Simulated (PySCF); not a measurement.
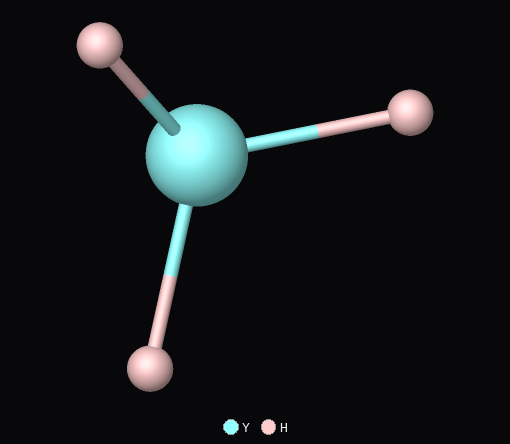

The species is neutral and a spin singlet. Sticks follow a distance rule. Harmonic vibrations computed with RKS-based BP86, Y def2-TZVP with ECP28, H def2-TZVP; scalar-relativistic core potentials; density fitting (PySCF 2.14.0) at a stationary point of the same level.

Is this a minimum or a saddle point?

A minimum: no imaginary frequency, and the lowest mode lies at 266 cm⁻¹.

List the wavenumbers.

6 modes: 266, 551, 551, 1429, 1429, 1493 cm⁻¹.

The search tried a few shapes and spins; others may lie lower.

The PySCF run behind this (4 atoms in its input) took 5.2 s on 2 threads of AMD EPYC 9R45 (Zen 5). The host was shared with other jobs, which can slow a run.
